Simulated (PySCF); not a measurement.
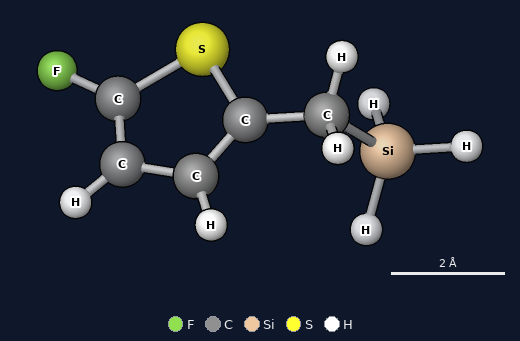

*The structure (ball-and-stick view, seen at a tilt).*

Bond lengths as drawn: C–C 1.35 to 1.48 Å, C–F 1.34 Å, C–H 1.07 to 1.09 Å, C–S 1.73 to 1.74 Å, C–Si 1.92 Å and H–Si 1.46 Å.

# NMR shielding calculation, with input and output: C₅H₇FSSi

C₅H₇FSSi, computed with GIAO PBE0/pcSseg-1 NMR shielding, non-relativistic, gas phase (PySCF 2.14.0).

The geometry comes from this level: GFN2-xTB. Figures and captions count atoms from 1; the log counts them from 0 in places.

**Input**
```
{"job": {"kind": "nmr", "xc": "PBE0", "basis": "pcSseg-1"}, "charge": 0, "multiplicity": 1}
F     -3.391040     1.603623     0.707293
C     -2.367594     0.816108     0.363527
C     -2.381518    -0.175968    -0.555047
C     -1.114150    -0.799571    -0.656402
C     -0.175293    -0.281698     0.178331
C      1.252246    -0.648292     0.298536
Si     2.354861     0.498112    -0.773594
S     -0.827876     1.022933     1.130253
H     -3.247859    -0.449610    -1.127636
H     -0.914580    -1.614287    -1.329007
H      1.381726    -1.683554    -0.018349
H      1.568757    -0.578456     1.339264
H      2.203161     1.871435    -0.296421
H      3.737469     0.044367    -0.624165
H      1.917278     0.382848    -2.164149
```

The first line tells a small driver script what to run in PySCF; the rest is the geometry in Å.

Run on 1 CPU thread, shared host.

Run as:
```bash
OMP_NUM_THREADS=1 python <driver script> task.json out
```

**What the program printed**
```
coarse grid: 14104 points
cycle   1  E = -981.4733015906  dE =  1.258e+00  |g| = 5.404e-01  |ddm| = 3.825e+00
cycle   2  E = -981.4006954238  dE =  7.261e-02  |g| = 7.837e-01  |ddm| = 1.021e+00
cycle   3  E = -981.5314911120  dE = -1.308e-01  |g| = 1.151e-01  |ddm| = 7.233e-01
cycle   4  E = -981.5347260693  dE = -3.235e-03  |g| = 4.858e-02  |ddm| = 1.781e-01
cycle   5  E = -981.5352009194  dE = -4.749e-04  |g| = 1.489e-02  |ddm| = 5.293e-02
cycle   6  E = -981.5352482854  dE = -4.737e-05  |g| = 4.803e-03  |ddm| = 2.036e-02
cycle   7  E = -981.5352537005  dE = -5.415e-06  |g| = 1.731e-03  |ddm| = 5.682e-03
final grid: 128920 points
cycle   8  E = -981.5910430751  dE = -2.680e-05  |g| = 8.264e-03  |ddm| = 3.082e-02
cycle   9  E = -981.5910248877  dE =  1.819e-05  |g| = 1.175e-02  |ddm| = 1.953e-02
cycle  10  E = -981.5910595975  dE = -3.471e-05  |g| = 1.396e-03  |ddm| = 1.299e-02
cycle  11  E = -981.5910600470  dE = -4.495e-07  |g| = 4.101e-04  |ddm| = 1.823e-03
cycle  12  E = -981.5910600878  dE = -4.078e-08  |g| = 1.103e-04  |ddm| = 4.995e-04
cycle  13  E = -981.5910600903  dE = -2.480e-09  |g| = 4.359e-05  |ddm| = 1.438e-04
cycle  14  E = -981.5910600907  dE = -4.052e-10  |g| = 1.004e-05  |ddm| = 4.380e-05
```

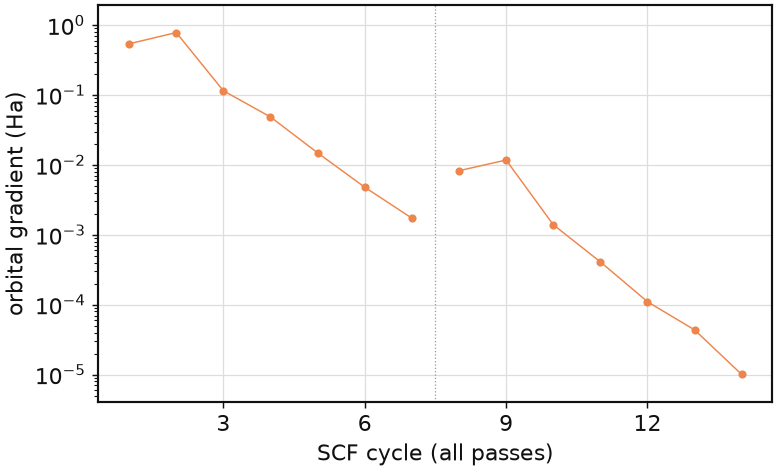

*Convergence of the self-consistent field: orbital gradient against the SCF cycle. The dotted line marks the change from a coarse to the final integration grid.*

The first 7 cycles use a coarse grid, the final grid takes over at cycle 8, and the field converges after 14 cycles in all.

```
converged SCF energy = -981.5910600907

GIAO shielding tensors (ppm)
atom      isotropic    diamagn.    paramagn.     s11        s22        s33       span
  0 F      305.038     469.905    -164.868    225.961    295.534    393.618    167.657
  1 C       10.848     261.269    -250.421    -55.415     38.378     49.582    104.997
  2 C       75.454     257.405    -181.951     10.478     68.932    146.952    136.474
  3 C       63.602     251.841    -188.240    -15.945     61.733    145.017    160.962
  4 C       46.346     265.067    -218.720    -35.493     51.859    122.673    158.166
  5 C      171.198     248.021     -76.823    156.392    161.060    196.142     39.750
  6 Si     409.392     878.877    -469.486    367.888    398.635    461.652     93.764
  7 S      314.279    1057.643    -743.364    187.748    353.257    401.831    214.083
  8 H       25.335      29.821      -4.486     22.335     24.921     28.749      6.414
  9 H       25.237      33.113      -7.876     22.303     24.801     28.607      6.304
 10 H       29.239      30.463      -1.224     24.297     28.151     35.270     10.973
 11 H       29.429      29.906      -0.477     24.125     28.809     35.353     11.228
 12 H       27.768      28.649      -0.881     23.819     27.563     31.920      8.101
 13 H       27.592      28.158      -0.566     24.369     24.705     33.703      9.334
 14 H       27.916      28.899      -0.982     24.405     26.909     32.435      8.029
```

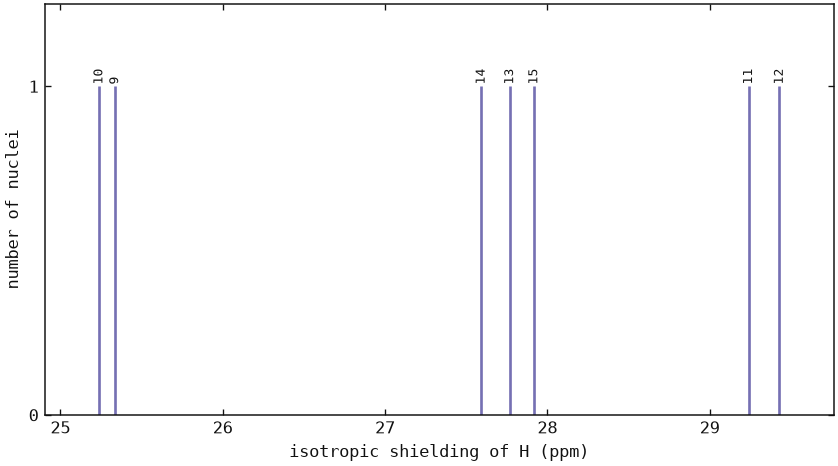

*Isotropic shieldings of the hydrogen nuclei in this fixed geometry, labelled by atom number; shielding grows to the right, so chemical shift grows to the left.*

The least shielded is H10 (25.2 ppm), the most shielded H12 (29.4 ppm).

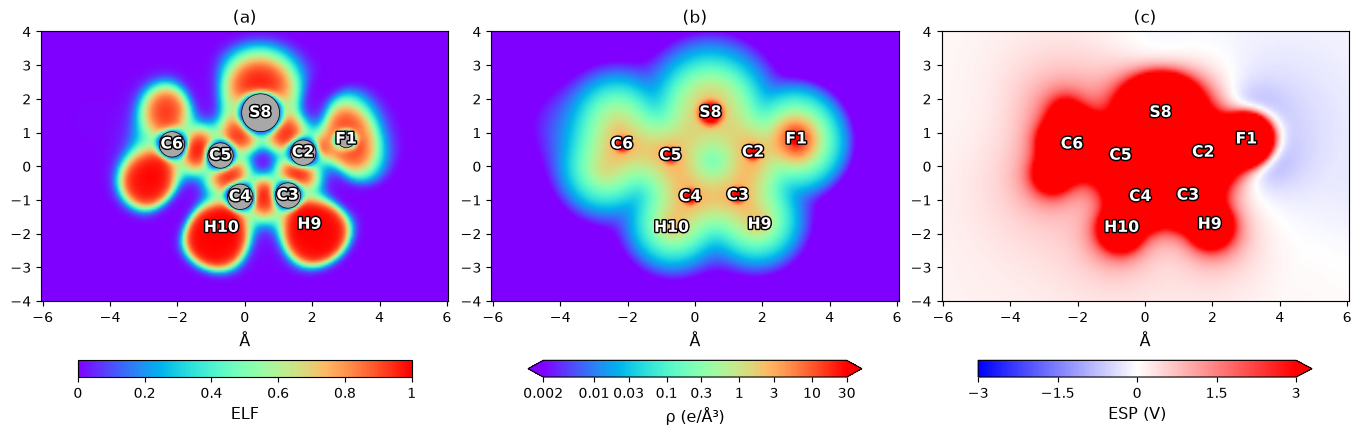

*(a) electron localisation function; (b) total electron density; (c) molecular electrostatic potential on the plane of atoms F1, C2 and S8. Grey discs, where drawn, cover atomic cores.*

Atoms in the plane: F, C, S and H. C–C (1.35 Å): ρ at the midpoint is about 2.2 e/Å³; the ELF peaks at about 0.95 between the atoms; a multiple bond by its length, whose ELF region spreads away from the axis. C–S (1.73 Å): ρ is about 1.4 e/Å³ halfway; the ELF peaks at about 0.90 between the atoms (a covalent bond).

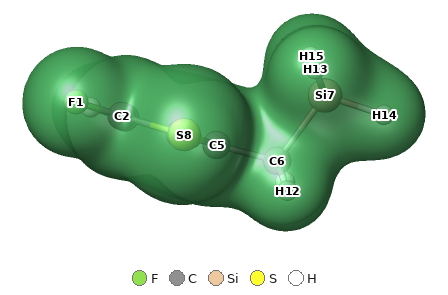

*Isosurface of the total electron density at 0.05 e/Å³ (green), seen from the side.*

At this value the surface is in one piece. On the grid the lowest density along these lines, outside the cores, is 1.8 e/Å³ (C–F, 1.34 Å), 2.2 e/Å³ (C–C, 1.35 Å), 1.4 e/Å³ (C–S, 1.73 Å) and 0.75 e/Å³ (C–Si, 1.92 Å).

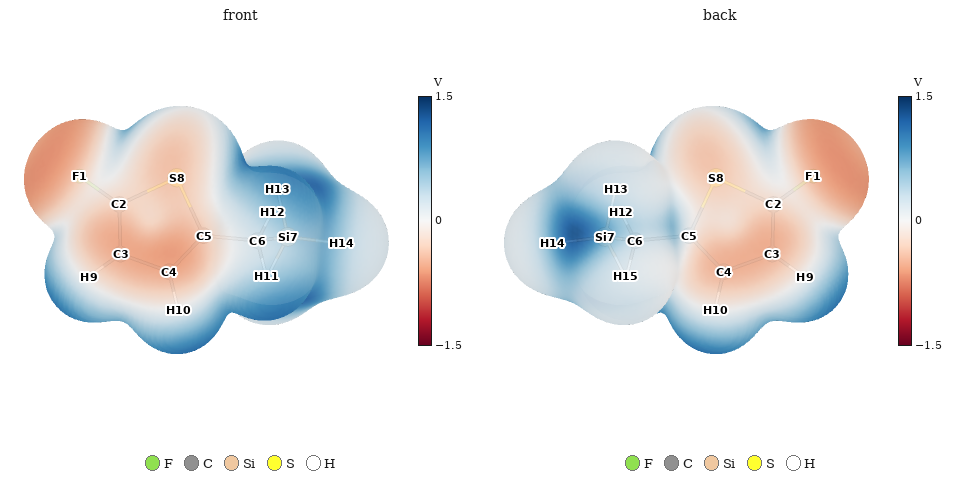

*The electrostatic potential painted on the density surface at 0.002 e/bohr³, seen at a tilt and from behind; the colour scale runs from red (negative) to blue (positive).*

**Results in brief**

| quantity | value |
| --- | --- |
| outcome | converged |
| total energy | −981.591060 hartree |
| HOMO | −6.39 eV |
| LUMO | −0.43 eV |
| dipole moment | 2.00 D |
| isotropic shielding, F | 305.0 ppm |
| isotropic shielding, C | 10.8 to 171.2 ppm |
| isotropic shielding, Si | 409.4 ppm |
| isotropic shielding, S | 314.3 ppm |
| isotropic shielding, H | 25.2 to 29.4 ppm |
| wall time | 34 s |
| peak memory | 0.83 GiB |

Hardware: one thread of Arm Neoverse V1. The machine was shared with other jobs.
